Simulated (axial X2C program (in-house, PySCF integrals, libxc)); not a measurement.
Relativistic diatomic calculation for NbBr

System: NbBr, single determinant with Ω = 1.
Method: TPSS, two-component X2C with atomic mean-field Coulomb and Gaunt terms, Nb dyall-cv3z, Br dyall-cv3z (cores contracted) (axial X2C program (in-house, PySCF integrals, libxc)).

Summary:

```tsv
quantity	value
outcome	converged
bond length rₑ	2.436 Å
ωₑ	278.6 cm⁻¹
energy at the minimum	−6423.21882 hartree
depth below the fragments	3.99 eV
hardware	1 CPU thread, shared host
wall time	9.5 s
```

Notes:

Limits: 5 of the 10 points asked for were kept.

The input:
```
{"zs": [41, 35], "q": 0, "bas": ["dyall-cv3z", "dyall-cv3z"], "levels": ["PBE0", "HF", "TPSS"], "cc": true, "r0": 2.61, "thr": -1.0, "nmax": 90, "npts": 10, "nst": 2, "ntry": 6}
```

The line is the task of a batch: nuclear charges, charge, bases, the levels to run, a first guess of the distance and further settings. This report covers TPSS with spin-orbit coupling. The log is that of the reference distance 2.443 Å.

Launched within a batch (the task file carries these settings):
```bash
python <driver script> task.json out
```

Output:
```
two-component X2C + atomic mean field  TPSS
basis functions 256  fitting functions 1278  grid points 5802
iter        total energy     max residual
   1      -6423.215443972     2.93e-02
   2      -6423.217568882     9.77e-03
   3      -6423.214773863     1.18e-02
   4      -6423.217630910     8.73e-03
   5      -6423.218778642     1.50e-03
   6      -6423.218806605     2.07e-04
   7      -6423.218807131     8.97e-05
   8      -6423.218807328     7.36e-06
   9      -6423.218807328     4.19e-06
converged
one-electron -9509.09529171  Coulomb 2990.37292799  exact exchange 0.00000000  xc functional -212.59470869  nuclear repulsion 310.83475140  atomic mean-field constant -2.73648631
```

The points of the curve:

```tsv
R (Å)	E (hartree)	dipole (D; origin at the first atom, positive when the second is positive)	highest filled (eV)	lowest empty (eV)
2.296	−6423.213500	−2.68	−3.74	−3.65
2.370	−6423.217740	−3.02	−3.87	−3.77
2.443	−6423.218807	−3.36	−3.99	−3.90
2.529	−6423.217133	−3.77	−4.12	−4.03
2.614	−6423.213235	−4.18	−4.25	−4.15
```

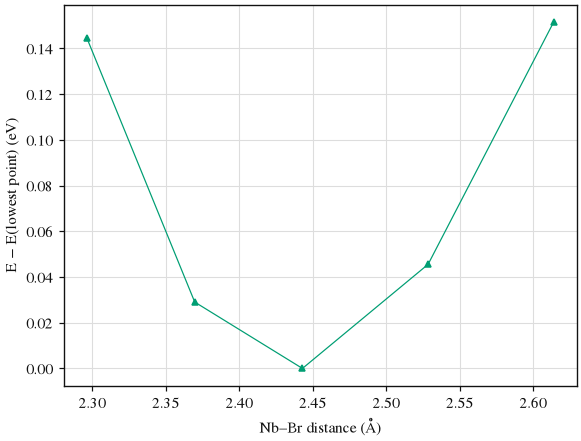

Fig. 1: Energy at 5 bond lengths, for one set of occupations held fixed; the line joins the points. A polynomial of degree 3 through 5 points gives rₑ = 2.436 Å, ωₑ = 278.6 cm⁻¹ and Bₑ = 0.06657 cm⁻¹. The minimum lies 3.99 eV below Nb + Br, each computed as one determinant at the same level.

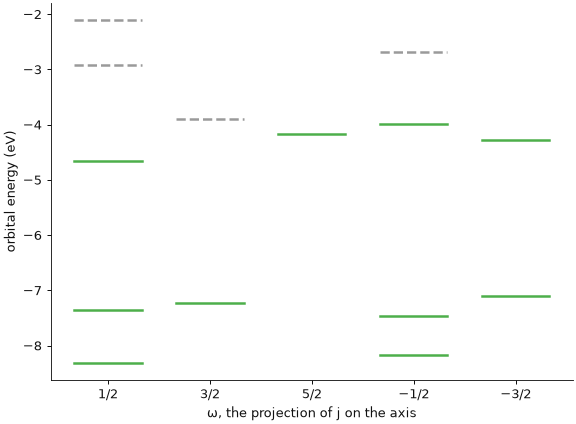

Fig. 2: Orbital energies near the frontier at 2.44 Å, filled (solid) and empty (dashed). The highest filled spinor (−1/2; 82 % Nb d, 9 % Br p) lies at −3.99 eV, the lowest empty one (3/2; 80 % Nb d, 10 % Br p) at −3.90 eV.
